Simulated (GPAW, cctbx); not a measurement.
# Convergence of structure factors with the cutoff: ZnF₂

ZnF₂ (space group P4₂/mnm, No. 136), a = 4.784 Å and c = 3.150 Å. Three structure factors of the conventional cell, by PBE in GPAW, with cutoffs from 250 eV to 750 eV on a 4 × 4 × 6 mesh. The cell and the atoms were relaxed with PBE first.

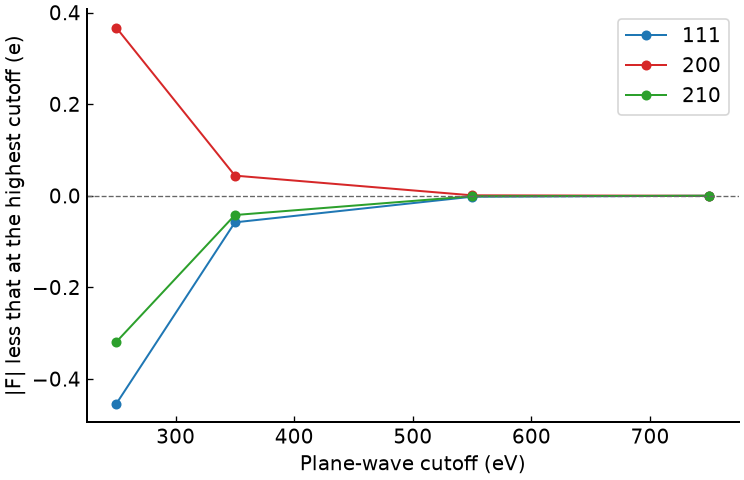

At 250 eV the worst of the three is off by 0.454 e from the last run. From 550 eV on, all three stay within 0.005 e of it. Bonding changes these structure factors by 0.70, 0.59 and 0.42 e, against which the error of the coarsest run isn't small.

Unless a measurement is named, the values are calculated.

Measured cost of the runs behind these results (ZnF2), on shared hosts:

| program | run | level | atoms | k-mesh | cutoff | hardware | runs | wall time |
| --- | --- | --- | --- | --- | --- | --- | --- | --- |
| GPAW | SCF and density | PBE | 6 | 6×4×4 | 550 eV | 4 MPI ranks of Intel Xeon 6975P-C (Granite Rapids) | 1 | 12 s |
| cctbx | structure factors | – | – | – | – | 1 thread of Intel Xeon 6975P-C (Granite Rapids) | 4 | 0.24 to 0.83 s each |
| GPAW | SCF and density | PBE | 6 | 6×4×4 | 250 eV | 4 MPI ranks of Intel Xeon 6975P-C (Granite Rapids) | 1 | 7.9 s |
| GPAW | SCF and density | PBE | 6 | 6×4×4 | 350 eV | 4 MPI ranks of Intel Xeon 6975P-C (Granite Rapids) | 1 | 9.4 s |
| GPAW | SCF and density | PBE | 6 | 6×4×4 | 750 eV | 4 MPI ranks of Intel Xeon 6975P-C (Granite Rapids) | 1 | 16 s |

Each time is that of one step. Some steps read the files of earlier runs, which need not all be listed here.
